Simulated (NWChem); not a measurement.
Energy and gradient calculation, with input and output: Si₂H₆O

- system: Si₂H₆O, SMILES O[SiH2][SiH3]
- method: MP2/def2-SVPD, RHF (NWChem 7.3.0)

The geometry comes from this level: PBE0-D4/def2-TZVP.

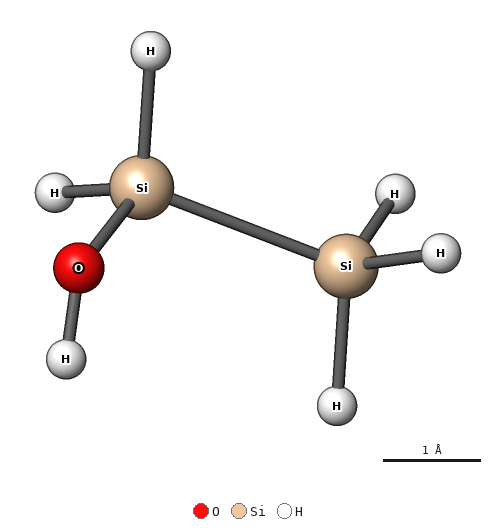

Figure 1. The input geometry (ball-and-stick view, seen at a tilt). Bond lengths as drawn: H–O 0.96 Å, H–Si 1.48 to 1.49 Å, O–Si 1.65 Å and Si–Si 2.35 Å.

Input
```python
from ase import Atoms
from ase.calculators.nwchem import NWChem

molecule = Atoms(['O', 'Si', 'Si', 'H', 'H', 'H', 'H', 'H', 'H'], positions=[
    [-1.609000, 1.039900, -0.762000],
    [0.004800, 0.933100, -0.415900],
    [0.544200, -1.038400, 0.738600],
    [-1.996600, 0.341400, -1.290800],
    [0.830600, 0.994500, -1.657800],
    [0.311400, 2.125200, 0.413000],
    [2.012900, -1.104800, 0.974500],
    [0.146200, -2.228200, -0.066200],
    [-0.156000, -1.109100, 2.049500],
])

calc = NWChem(
    label='h6osi2',
    theory='mp2',
    memory='2200 mb',
    basis='def2-SVPD',
    basispar='spherical bse',
    scf={'nopen': '0', 'rhf': None, 'thresh': '1e-08', 'maxiter': '80'},
    mp2={'freeze': 'core 11', 'tight': None},
)
molecule.calc = calc

forces = molecule.get_forces()
print("Total energy (eV):", round(molecule.get_potential_energy(), 6))
print("forces (eV/A):")
for s, f in zip(molecule.symbols, forces):
    print(f"{s:2s} {f[0]:10.5f} {f[1]:10.5f} {f[2]:10.5f}")
```

File h6osi2.nwi
```
title "h6osi2"

permanent_dir h6osi2

scratch_dir h6osi2

start h6osi2

geometry units angstrom nocenter noautosym noautoz
  O  -1.6090000000000000e+00 1.0399000000000000e+00 -7.6200000000000001e-01
  Si 4.7999999999999996e-03 9.3310000000000004e-01 -4.1589999999999999e-01
  Si 5.4420000000000002e-01 -1.0384000000000000e+00 7.3860000000000003e-01
  H  -1.9965999999999999e+00 3.4139999999999998e-01 -1.2907999999999999e+00
  H  8.3060000000000000e-01 9.9450000000000005e-01 -1.6577999999999999e+00
  H  3.1140000000000001e-01 2.1252000000000000e+00 4.1299999999999998e-01
  H  2.0129000000000001e+00 -1.1048000000000000e+00 9.7450000000000003e-01
  H  1.4620000000000000e-01 -2.2282000000000002e+00 -6.6199999999999995e-02
  H  -1.5600000000000000e-01 -1.1091000000000000e+00 2.0495000000000001e+00
end

memory 2200 mb

basis spherical bse noprint
   * library def2-SVPD
end

scf
  nopen 0
  rhf
  thresh 1e-08
  maxiter 80
end
mp2
  freeze core 11
  tight
end

task mp2 gradient
```

Run as:
```bash
export ASE_NWCHEM_COMMAND="nwchem PREFIX.nwi > PREFIX.nwo"
python run.py
```

The program's output
```
Total energy (eV): -17862.390389
forces (eV/A):
O    -1.11894    0.23736   -0.13761
Si    1.32679    0.12624    0.20137
Si    0.05872   -0.19628    0.12233
H    -0.21294   -0.19042   -0.16954
H    -0.02278    0.00252    0.04021
H    -0.01502   -0.03512   -0.02185
H    -0.03661    0.00514   -0.00848
H     0.00581    0.03790    0.01352
H     0.01496    0.01260   -0.04006
```

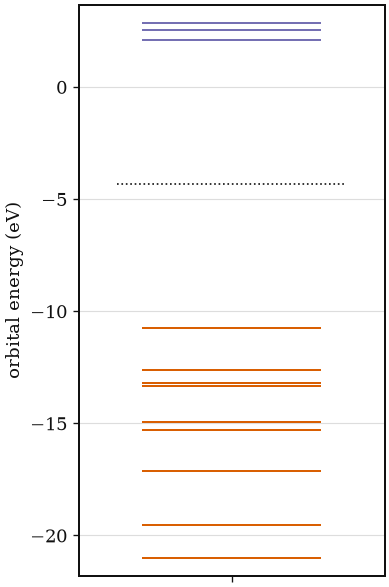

Figure 2. Orbital energies near the frontier (SCF reference); the dotted line parts filled from empty levels, and levels within 0.02 eV of each other stand side by side. Highest filled −10.75 eV, lowest empty 2.10 eV, 12.85 eV apart.

Summary

- outcome: converged
- total energy: −656.430745 hartree
- SCF energy: −656.017895 hartree
- correlation energy: −0.412850 hartree
- basis functions: 119
- largest force: 1.348 eV/Å
- HOMO of the SCF reference: −10.75 eV
- LUMO of the SCF reference: 2.10 eV
- hardware: 1 thread of Intel Xeon (Granite Rapids), 12 GiB of memory available, shared host
- wall time: 44 s
- peak memory: 0.44 GiB
